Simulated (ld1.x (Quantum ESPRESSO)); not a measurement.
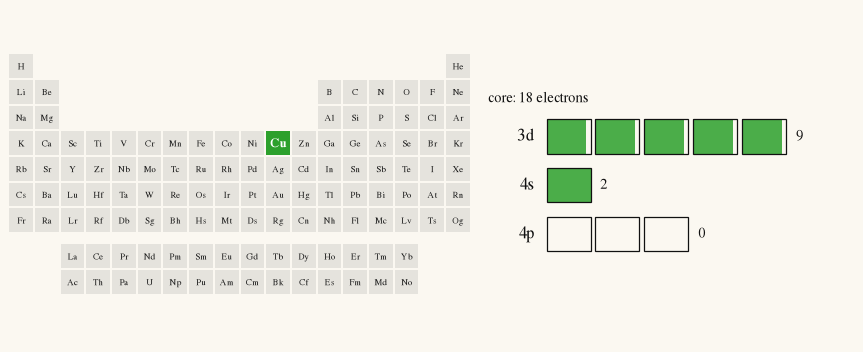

Left, the place of copper in the periodic table; right, the valence shells of the reference configuration: a box for each of the 2l + 1 orbitals, shaded by the share of the shell that is filled, with the electron count at the right.

# Cu: pseudopotential generation (part 1 of 2)

System: copper (Cu, Z = 29), core [Ar], reference valence 3d9 4s2 4p0, valence charge 11.
Method: ultrasoft potential, LDA (PZ), scalar-relativistic, made with ld1.x (Quantum ESPRESSO) 7.5.

**Input file**
```
 &input
   title='Cu', zed=29., rel=1, dft='PZ', iswitch=3,
   config='[Ar] 3d9 4s2 4p0',
   nld=3, rlderiv=2.60, eminld=-3.0, emaxld=5.0, deld=0.02
 /
 &inputp
   pseudotype=3, tm=.true., lloc=-1, rcloc=2.25,
   nlcc=.false.,
   which_augfun='PSQ', rmatch_augfun_nc=.true.,
   file_pseudopw='Cu.UPF', file_wfcaegen='ae.wfc', file_wfcncgen='nc.wfc', file_beta='beta', file_chi='chi', file_wfcusgen='us.wfc'
 /
6
4S  1  0   2.00   0.00  1.75  2.40  0.0
4S  1  0   0.00   0.10  1.75  2.40  0.0
4P  2  1   0.00   0.00  1.42  1.50  0.0
4P  2  1   0.00   0.45  1.42  1.50  0.0
3D  3  2   9.00   0.00  1.45  1.55  0.0
3D  3  2   0.00   0.35  1.45  1.55  0.0
 &test
   configts(1)='3d9 4s2 4p0'
 /
```

**Input of the test run**
```
 &input
   title='Cu', zed=29., rel=1, dft='PZ', iswitch=2,
   config='[Ar] 3d9 4s2 4p0'
 /
 &test
   file_pseudo='Cu.UPF', nconf=10,
   configts(1)='3d9 4s2 4p0',
   configts(2)='3d10 4s1 4p0',
   configts(3)='3d10 4s0 4p0',
   configts(4)='3d9 4s0 4p0',
   configts(5)='3d10 4s0 4p1',
   configts(6)='3d7 4s0 4p0',
   configts(7)='3d10 4s0.5 4p0',
   configts(8)='3d9 4s1 4p0',
   configts(9)='3d9 4s2 4p0', lsdts(9)=1,
   configts(10)='3d10 4s1 4p0', lsdts(10)=1
 /
```

Hardware: 1 CPU thread, shared host.

Launched with:
```bash
ld1.x < Cu.in > Cu.out
```

**Log**
```
     Program LD1 v.7.5
     --------------------------- All-electron run ----------------------------

     Cu
     scalar relativistic calculation

     atomic number is 29.00
     dft =PZ   lsd =0 sic =0 latt =0  beta=0.20 tr2=1.0E-14
     Exchange-correlation= PZ
                           (   1   1   0   0   0   0   0)
     mesh =1199 r(mesh) = 100.25372 a.u. xmin = -7.00 dx = 0.01250
     1 Ry =  13.60569312 eV, c = 137.03599908

     n l     nl                  e(Ry)          e(Ha)          e(eV)
     1 0     1S 1( 2.00)      -649.6240      -324.8120     -8838.5852
     2 0     2S 1( 2.00)       -78.3634       -39.1817     -1066.1878
     2 1     2P 1( 6.00)       -67.7777       -33.8888      -922.1619
     3 0     3S 1( 2.00)        -8.7766        -4.3883      -119.4121
     3 1     3P 1( 6.00)        -5.6719        -2.8360       -77.1702
     3 2     3D 1( 9.00)        -0.7196        -0.3598        -9.7913
     4 0     4S 1( 2.00)        -0.4445        -0.2222        -6.0475
     4 1     4P 1( 0.00)        -0.0948        -0.0474        -1.2895

     final scf error:  3.1E-15 reached in  19 iterations

     Etot =   -3304.370942 Ry,   -1652.185471 Ha,  -44958.256995 eV

     Ekin =    3352.198775 Ry,    1676.099388 Ha,   45608.987826 eV
     Encl =   -7951.957611 Ry,   -3975.978805 Ha, -108191.894981 eV
     Eh   =    1424.700125 Ry,     712.350062 Ha,   19384.032686 eV
     Exc  =    -129.312231 Ry,     -64.656115 Ha,   -1759.382527 eV

     normalization and overlap integrals

     s(1S/1S) =  1.000000  <r> =   0.0522  <r2> =    0.0037  r(max) =   0.0341
     s(2S/2S) =  1.000000  <r> =   0.2357  <r2> =    0.0655  r(max) =   0.1960
     s(2P/2P) =  1.000000  <r> =   0.2067  <r2> =    0.0524  r(max) =   0.1585
     s(3S/3S) =  1.000000  <r> =   0.7106  <r2> =    0.5840  r(max) =   0.6112
     s(3P/3P) =  1.000000  <r> =   0.7452  <r2> =    0.6570  r(max) =   0.6189
     s(3D/3D) =  1.000000  <r> =   0.9586  <r2> =    1.2501  r(max) =   0.5961
     s(4S/4S) =  1.000000  <r> =   2.7034  <r2> =    8.5631  r(max) =   2.1334
     s(4P/4P) =  1.000000  <r> =   4.1756  <r2> =   21.2800  r(max) =   3.0655

     ------------------------ End of All-electron run ------------------------

     --------------------- Generating US pseudopotential ---------------------

      Generating local potential from pseudized AE potential:
      Matching radius rcloc =   2.2500

      Local pseudo, rcloc= 2.243 Estimated cut-off energy=     4.86 Ry
      Wfc-us  4S rcutus= 2.417  Estimated cut-off energy=     7.85 Ry
      Wfc-us  4S rcutus= 2.417  Estimated cut-off energy=     9.00 Ry
      Wfc-us  4P rcutus= 1.503  Estimated cut-off energy=    72.89 Ry
      Wfc-us  4P rcutus= 1.503  Estimated cut-off energy=    29.61 Ry
      Wfc-us  3D rcutus= 1.541  Estimated cut-off energy=    49.28 Ry
      Wfc-us  3D rcutus= 1.541  Estimated cut-off energy=    78.40 Ry

     Q pseudized with Bessel functions
     Expected ecutrho=     206.1160 due to l1=  2   l2=  2

     ------------------- End of pseudopotential generation -------------------

     --------------------------- All-electron run ----------------------------

     Cu
     scalar relativistic calculation

     atomic number is 29.00
     dft =PZ   lsd =0 sic =0 latt =0  beta=0.20 tr2=1.0E-14
     Exchange-correlation= PZ
                           (   1   1   0   0   0   0   0)
     mesh =1199 r(mesh) = 100.25372 a.u. xmin = -7.00 dx = 0.01250
     1 Ry =  13.60569312 eV, c = 137.03599908

     n l     nl                  e(Ry)          e(Ha)          e(eV)
     1 0     1S 1( 2.00)      -649.6240      -324.8120     -8838.5852
     2 0     2S 1( 2.00)       -78.3634       -39.1817     -1066.1878
     2 1     2P 1( 6.00)       -67.7777       -33.8888      -922.1619
     3 0     3S 1( 2.00)        -8.7766        -4.3883      -119.4121
     3 1     3P 1( 6.00)        -5.6719        -2.8360       -77.1702
     3 2     3D 1( 9.00)        -0.7196        -0.3598        -9.7913
     4 0     4S 1( 2.00)        -0.4445        -0.2222        -6.0475
     4 1     4P 1( 0.00)        -0.0948        -0.0474        -1.2895

     final scf error:  3.1E-15 reached in  19 iterations

     Etot =   -3304.370942 Ry,   -1652.185471 Ha,  -44958.256995 eV

     Ekin =    3352.198775 Ry,    1676.099388 Ha,   45608.987826 eV
     Encl =   -7951.957611 Ry,   -3975.978805 Ha, -108191.894981 eV
     Eh   =    1424.700125 Ry,     712.350062 Ha,   19384.032686 eV
     Exc  =    -129.312231 Ry,     -64.656115 Ha,   -1759.382527 eV

     normalization and overlap integrals

     s(1S/1S) =  1.000000  <r> =   0.0522  <r2> =    0.0037  r(max) =   0.0341
     s(2S/2S) =  1.000000  <r> =   0.2357  <r2> =    0.0655  r(max) =   0.1960
     s(2P/2P) =  1.000000  <r> =   0.2067  <r2> =    0.0524  r(max) =   0.1585
     s(3S/3S) =  1.000000  <r> =   0.7106  <r2> =    0.5840  r(max) =   0.6112
     s(3P/3P) =  1.000000  <r> =   0.7452  <r2> =    0.6570  r(max) =   0.6189
     s(3D/3D) =  1.000000  <r> =   0.9586  <r2> =    1.2501  r(max) =   0.5961
     s(4S/4S) =  1.000000  <r> =   2.7034  <r2> =    8.5631  r(max) =   2.1334
     s(4P/4P) =  1.000000  <r> =   4.1756  <r2> =   21.2800  r(max) =   3.0655

     ------------------------ End of All-electron run ------------------------

     Computing logarithmic derivative in   2.58952

       Warning: n=2, l=1 expected 0 nodes, found 1
       Setting wfc to zero for this iteration
       (This warning will only be printed once per wavefunction)

       Zero norm: self consistency problem; state:  3 (l=  1, j=0.0)
     Computing logarithmic derivative in   2.58952
     Computing the partial wave expansion
     R is outside the sphere for l=    0 j= 0.00
     R is outside the sphere for l=    0 j= 0.00
     R is outside the sphere for l=    1 j= 0.00
     R is outside the sphere for l=    1 j= 0.00
     R is outside the sphere for l=    2 j= 0.00
     R is outside the sphere for l=    2 j= 0.00

     ---------------------- Testing the pseudopotential ----------------------

     Cu
     scalar relativistic calculation

     atomic number is 29.00   valence charge is 11.00
     dft =PZ   lsd =0 sic =0 latt =0  beta=0.20 tr2=1.0E-14
     mesh =1199 r(mesh) = 100.25372 xmin = -7.00 dx = 0.01250

     n l     nl             e AE (Ry)        e PS (Ry)    De AE-PS (Ry)
     3 2     3D   1( 9.00)       -0.71965       -0.71965        0.00000
     1 0     4S   1( 2.00)       -0.44448       -0.44448        0.00000
     2 1     4P   1( 0.00)       -0.09477       -0.09477        0.00000

     eps = 2.1E-15  iter =  4

     Etot =   -3304.370942 Ry,   -1652.185471 Ha,  -44958.256995 eV
     Etotps =   -99.668294 Ry,     -49.834147 Ha,   -1356.056220 eV

     Ekin =      30.149436 Ry,      15.074718 Ha,     410.203974 eV
     Encl =    -209.706539 Ry,    -104.853270 Ha,   -2853.202816 eV
     Ehrt =      97.007931 Ry,      48.503965 Ha,    1319.860139 eV
     Ecxc =     -14.989562 Ry,      -7.494781 Ha,    -203.943386 eV
     Epseu=      -2.129559 Ry,      -1.064780 Ha,     -28.974131 eV

     ---------------------- End of pseudopotential test ----------------------
```

**Output of the test run (extracts)**
```
     ---------------------- Testing the pseudopotential ----------------------

     Cu
     scalar relativistic calculation

     atomic number is 29.00   valence charge is 11.00
     dft =PZ   lsd =0 sic =0 latt =0  beta=0.20 tr2=1.0E-14
     mesh =1199 r(mesh) = 100.25372 xmin = -7.00 dx = 0.01250

     n l     nl             e AE (Ry)        e PS (Ry)    De AE-PS (Ry)
     3 2     3D   1( 9.00)       -0.71965       -0.71965        0.00000
     1 0     4S   1( 2.00)       -0.44448       -0.44448        0.00000
     2 1     4P   1( 0.00)       -0.09477       -0.09477        0.00000

     eps = 2.1E-15  iter =  4

     Etot =   -3304.370942 Ry,   -1652.185471 Ha,  -44958.256995 eV
     Etotps =   -99.668294 Ry,     -49.834147 Ha,   -1356.056220 eV

     Ekin =      30.149436 Ry,      15.074718 Ha,     410.203974 eV
     Encl =    -209.706539 Ry,    -104.853270 Ha,   -2853.202816 eV
     Ehrt =      97.007931 Ry,      48.503965 Ha,    1319.860139 eV
     Ecxc =     -14.989562 Ry,      -7.494781 Ha,    -203.943386 eV
     Epseu=      -2.129559 Ry,      -1.064780 Ha,     -28.974131 eV

     ---------------------- End of pseudopotential test ----------------------

     ---------------------- Testing the pseudopotential ----------------------

     Cu
     scalar relativistic calculation

     atomic number is 29.00   valence charge is 11.00
     dft =PZ   lsd =0 sic =0 latt =0  beta=0.20 tr2=1.0E-14
     mesh =1199 r(mesh) = 100.25372 xmin = -7.00 dx = 0.01250

     n l     nl             e AE (Ry)        e PS (Ry)    De AE-PS (Ry)
     3 2     3D   1(10.00)       -0.39133       -0.38360       -0.00773  !
     1 0     4S   1( 1.00)       -0.35756       -0.36231        0.00475
     2 1     4P   1( 0.00)       -0.05769       -0.05769        0.00000

     eps = 2.4E-15  iter = 19

     Etot =   -3304.518170 Ry,   -1652.259085 Ha,  -44960.260135 eV
     Etotps =   -99.807342 Ry,     -49.903671 Ha,   -1357.948064 eV
     dEtot_ae =      -0.147228 Ry
     dEtot_ps =      -0.139048 Ry,   Delta E=      -0.008180 Ry

     Ekin =      30.928140 Ry,      15.464070 Ha,     420.798776 eV
     Encl =    -213.574211 Ry,    -106.787106 Ha,   -2905.825178 eV
     Ehrt =     100.451777 Ry,      50.225889 Ha,    1366.716053 eV
     Ecxc =     -15.418262 Ry,      -7.709131 Ha,    -209.776142 eV
     Epseu=      -2.194785 Ry,      -1.097393 Ha,     -29.861574 eV

     ---------------------- End of pseudopotential test ----------------------

     ---------------------- Testing the pseudopotential ----------------------

     Cu
     scalar relativistic calculation

     atomic number is 29.00   valence charge is 11.00
     dft =PZ   lsd =0 sic =0 latt =0  beta=0.20 tr2=1.0E-14
     mesh =1199 r(mesh) = 100.25372 xmin = -7.00 dx = 0.01250

     n l     nl             e AE (Ry)        e PS (Ry)    De AE-PS (Ry)
     3 2     3D   1(10.00)       -1.02947       -1.01746       -0.01201  !
     1 0     4S   1( 0.00)       -0.89362       -0.90270        0.00908  !
     2 1     4P   1( 0.00)       -0.48749       -0.48749        0.00000

     eps = 6.6E-16  iter = 14

     Etot =   -3303.898252 Ry,   -1651.949126 Ha,  -44951.825730 eV
     Etotps =   -99.180638 Ry,     -49.590319 Ha,   -1349.421325 eV
     dEtot_ae =       0.472689 Ry
     dEtot_ps =       0.487656 Ry,   Delta E=      -0.014967 Ry

     Ekin =      31.006375 Ry,      15.503188 Ha,     421.863229 eV
     Encl =    -206.430136 Ry,    -103.215068 Ha,   -2808.625088 eV
     Ehrt =      93.749605 Ry,      46.874802 Ha,    1275.528353 eV
     Ecxc =     -15.083475 Ry,      -7.541738 Ha,    -205.221136 eV
     Epseu=      -2.423006 Ry,      -1.211503 Ha,     -32.966682 eV

     ---------------------- End of pseudopotential test ----------------------

     ---------------------- Testing the pseudopotential ----------------------

     Cu
     scalar relativistic calculation

     atomic number is 29.00   valence charge is 11.00
     dft =PZ   lsd =0 sic =0 latt =0  beta=0.20 tr2=1.0E-14
     mesh =1199 r(mesh) = 100.25372 xmin = -7.00 dx = 0.01250

     n l     nl             e AE (Ry)        e PS (Ry)    De AE-PS (Ry)
     3 2     3D   1( 9.00)       -2.20362       -2.19051       -0.01311  !
     1 0     4S   1( 0.00)       -1.65738       -1.65685       -0.00053
     2 1     4P   1( 0.00)       -1.13097       -1.13097        0.00000

     eps = 1.9E-15  iter =  8

     Etot =   -3302.304289 Ry,   -1651.152145 Ha,  -44930.138757 eV
     Etotps =   -97.601434 Ry,     -48.800717 Ha,   -1327.935156 eV
     dEtot_ae =       2.066652 Ry
     dEtot_ps =       2.066860 Ry,   Delta E=      -0.000208 Ry

     Ekin =      30.053594 Ry,      15.026797 Ha,     408.899977 eV
     Encl =    -193.133717 Ry,     -96.566858 Ha,   -2627.718081 eV
     Ehrt =      82.333474 Ry,      41.166737 Ha,    1120.203981 eV
     Ecxc =     -14.127585 Ry,      -7.063792 Ha,    -192.215584 eV
     Epseu=      -2.727200 Ry,      -1.363600 Ha,     -37.105449 eV

     ---------------------- End of pseudopotential test ----------------------

     ---------------------- Testing the pseudopotential ----------------------

     Cu
     scalar relativistic calculation

     atomic number is 29.00   valence charge is 11.00
     dft =PZ   lsd =0 sic =0 latt =0  beta=0.20 tr2=1.0E-14
     mesh =1199 r(mesh) = 100.25372 xmin = -7.00 dx = 0.01250

     n l     nl             e AE (Ry)        e PS (Ry)    De AE-PS (Ry)
     3 2     3D   1(10.00)       -0.54411       -0.00000       -0.54411  !
     1 0     4S   1( 0.00)       -0.46441       -0.46441        0.00000
     2 1     4P   1( 1.00)       -0.13637       -0.01227       -0.12409  !

     eps = 7.1E-15  iter = 46

     Etot =   -3304.205276 Ry,   -1652.102638 Ha,  -44956.003006 eV
     Etotps =    -0.012282 Ry,      -0.006141 Ha,      -0.167104 eV
     dEtot_ae =       0.165665 Ry
     dEtot_ps =      99.656012 Ry,   Delta E=     -99.490347 Ry

     Ekin =      -0.012282 Ry,      -0.006141 Ha,      -0.167104 eV
     Encl =       0.000000 Ry,       0.000000 Ha,       0.000000 eV
     Ehrt =       0.000000 Ry,       0.000000 Ha,       0.000000 eV
     Ecxc =       0.000000 Ry,       0.000000 Ha,       0.000000 eV

     ---------------------- End of pseudopotential test ----------------------
```

(Continued in part 2.) Outcome of the run: generated; ld1.x warns of wrong node counts.

The calculation behind this took 2.1 s of wall time on one thread (processor not recorded).
